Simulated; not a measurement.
# Run report: Ge$_{2}$Si, single-point calculation (part 1 of 2)

- system: Ge$_{2}$Si (slab, 3 atoms in the cell)
- method: DFT PBE+D3(BJ), scalar-relativistic, plane waves, PAW, PAW set soft_1, spin-polarised

Figures and captions count atoms from 1; the log counts them from 0 in places.

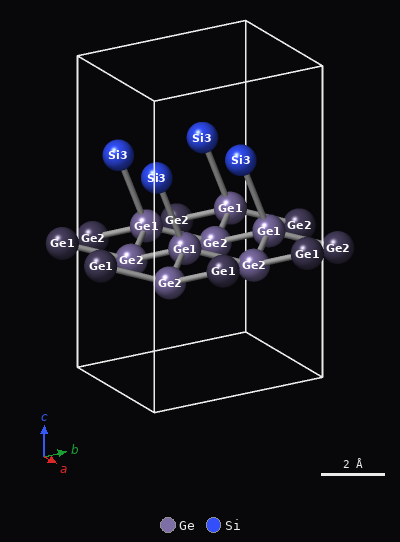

*The structure as given in the input (ball-and-stick view of the 2 × 2 repeat of the cell, with the vacuum cut short, seen slightly off an axis; neighbours outside the cell are drawn fainter; atoms are numbered from 1 in the order of the input).*

Near neighbours in the crystal (not all of them lie inside the picture): Ge has 3 Ge at 2.42 Å and 1 Si at 2.84 Å; Ge has 3 Ge at 2.42 Å; Si has 1 Ge at 2.84 Å.

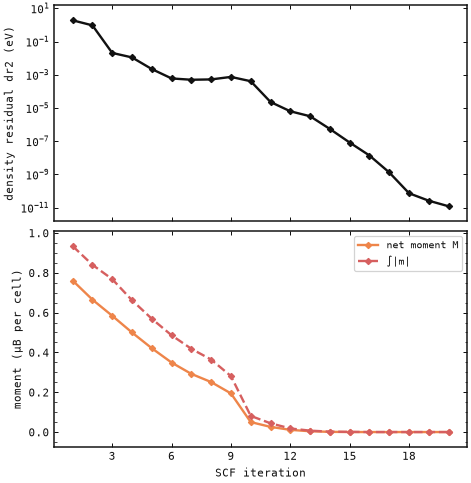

*Convergence of the self-consistent field: density residual dr2 and magnetic moment against the SCF iteration.*

The residual falls almost steadily, with no more than small rises. The net moment goes from 0.8 to 0.0 μB per cell, and ∫|m| falls to zero.

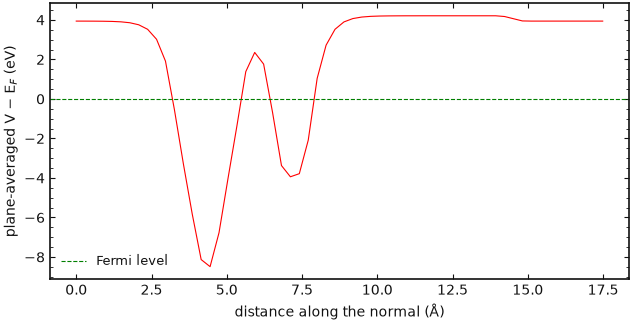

*Plane average of the electrostatic potential energy of an electron across the cell, from the Fermi level.*

The vacuum level lies 4.21 eV above the Fermi level on the upper side and 3.94 eV on the lower.

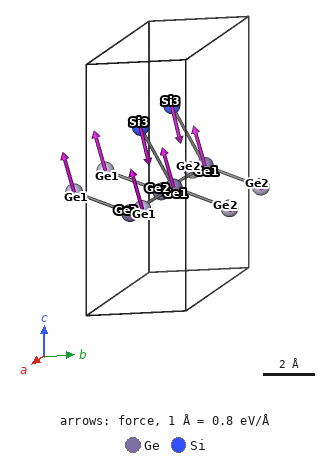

*Forces on the atoms as pink arrows (ball-and-stick view of the 2 × 1 repeat of the cell, with the vacuum cut short, seen slightly off an axis; neighbours outside the cell are drawn fainter; atoms are numbered from 1 in the order of the input).*

The largest act on Ge1 (1.35 eV/Å); Si3 (1.26 eV/Å). The geometry is not a stationary point of this energy.

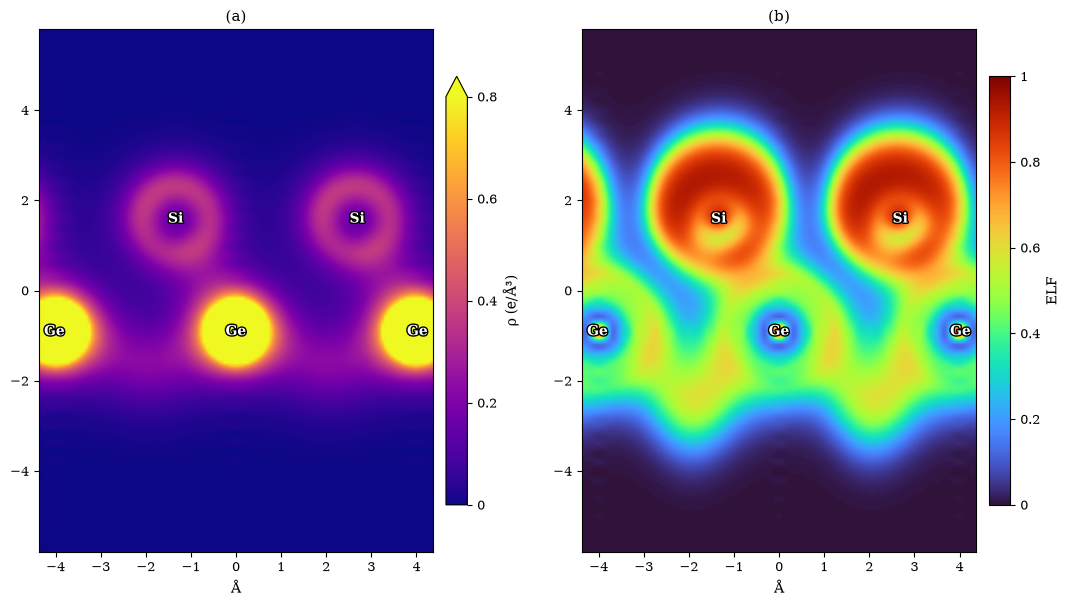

*(a) valence pseudo-density; (b) electron localisation function on the (100) plane of the calculation cell, a cut from vacuum to vacuum.*

Atoms in the plane: Ge and Si. Si–Ge (2.84 Å): ρ at the midpoint is about 0.26 e/Å³; the ELF is about 0.70 at the midpoint. The density dies away to nearly zero in the vacuum. The strong features right at Ge lie inside the PAW spheres (semicore, d or f shells) and say nothing about bonding. The fields are those of the smooth PAW valence density.

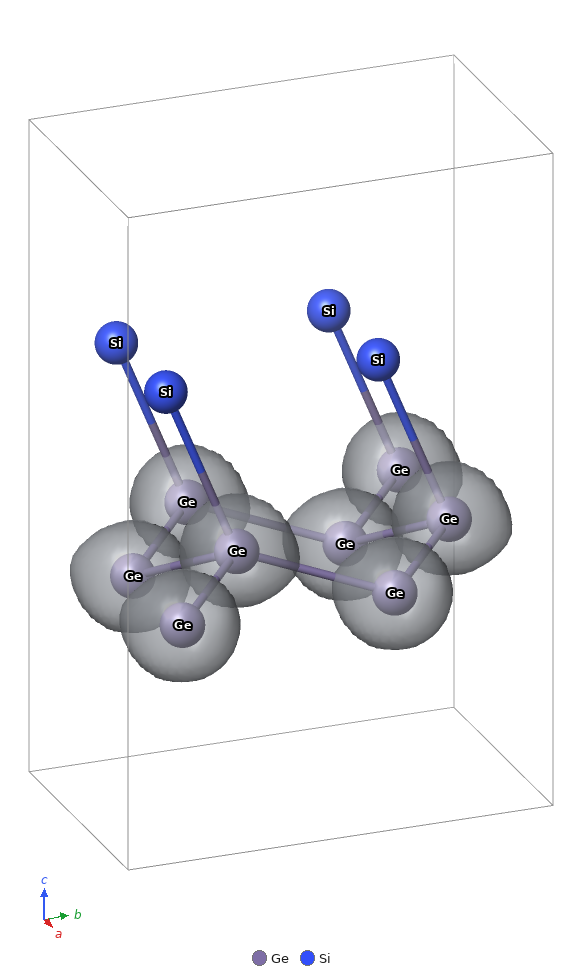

*Isosurface of the valence electron density at 0.6 e/Å³ (grey), seen slightly off an axis. Sticks mark near contacts.*

At this value the density breaks into separate islands; it holds about 65 % of the electrons treated as valence (semicore included). It is pinched off along the Ge–Ge (2.42 Å) and Si–Ge (2.84 Å) contacts. On the grid the lowest density along these lines, outside the cores, is 0.52 e/Å³ (Ge–Ge, 2.42 Å) and 0.26 e/Å³ (Si–Ge, 2.84 Å).

The input that produced these results follows, with the program's output.

### The input
```yaml
crystal:
  lattice:
    - [4.0226895335, 0.0, 0.0]
    - [-2.0113447668, 3.4837513276, 0.0]
    - [0.0, 0.0, 17.7842610211]
  atoms:
    - { symbol: Ge, position: [0.3333333333, 0.6666666667, 0.2633936274] }
    - { symbol: Ge, position: [0.6666666667, 0.3333333333, 0.2249179764] }
    - { symbol: Si, position: [0.3333333333, 1.3333333333, 0.4039673626], spin: 2.0 }
basis:
  ecutwfc: 420
kpoints:
  mp_grid: { grid: [9, 9, 1] }
hamiltonian:
  xc: pbe
  pseudopotentials: { kind: paw, paw: { folder: soft_1 } }
  dispersion: d3bj
scf:
  occupations: { method: gaussian, width: 0.1 }
output:
  forces: true
  eigenvalues: true
  populations: true
  write_density: true
  write_potential: true
  elf: true
  volumetric_format: npy
magnetization:
  spin_polarized: true
efield:
  axis: 3
  dipole_correction: true
  ramp_width: 0.04
```

Launch command:
```bash
dft run input.yaml --threads 1 --pin off --max-ram 3072MiB --backend cpu --events-out ev --progress --plain --runs-dir out
```

### What the program printed
```
Engine: dft, x86_64-unknown-linux-gnu
Pseudopotentials: kind: paw
Pseudopotential: Ge, paw, valence charge 14, recommended cutoff 420 eV (normal), [file]
Pseudopotential: Si, paw, valence charge 4, recommended cutoff 420 eV (normal), [file]
Functional definition: PBE
  parameter kappa = 0.804
  parameter beta = 0.06672455060314922
  exchange = pbe_x(kappa = kappa, mu = beta*pi^2/3)
  correlation = pbe_c(beta = beta)
Crystal: 3 atoms, lattice volume = 249.230 Å³
Basis set: ecut = 420 eV, 4895 PW (Γ), exchange–correlation on 54×54×240 points (8 copies of the dense FFT grid, shifted against one another)
Bands: 21, of which v1, the nominal top of the filled ones, is band 16 counted from 1 (15 counted from 0)
Symmetry: 1 space group operations
k-points: 41 of 81 (time reversal used)
Non-local potential: Ge, projectors of the file, l = 0: 2, l = 1: 2, l = 2: 3, l = 3: 1
Non-local potential: Si, projectors of the file, l = 0: 2, l = 1: 2, l = 2: 1
PAW form: soft (Blöchl's): semilocal exchange-correlation on the pseudo side does not see the compensation charge
PAW one-centre angular grid: Ge, 590 points (default); XC on 64 Gauss nodes
PAW one-centre angular grid: Si, 110 points (default); XC on 64 Gauss nodes
Initial density: superposition of atomic densities (neutral atoms: chi_scale 0, normalization atom)
Starting moments: Σ|m| = 2 μB on 1 of 3 sites
Initial wavefunctions: pseudopotential atomic-orbital guess
Functional: x = pbe(κ = 0.804, μ = 0.2195149727645171), c = pbe(β = 0.06672455060314922)
```

Time and hardware: the PBE+D3(BJ) single point behind this (3 atoms in its input) took 38 s of wall time on one thread of AMD EPYC 9R45 (Zen 5), with a peak memory of 0.65 GiB. The host was shared, so the time is rough. The program was a development build.
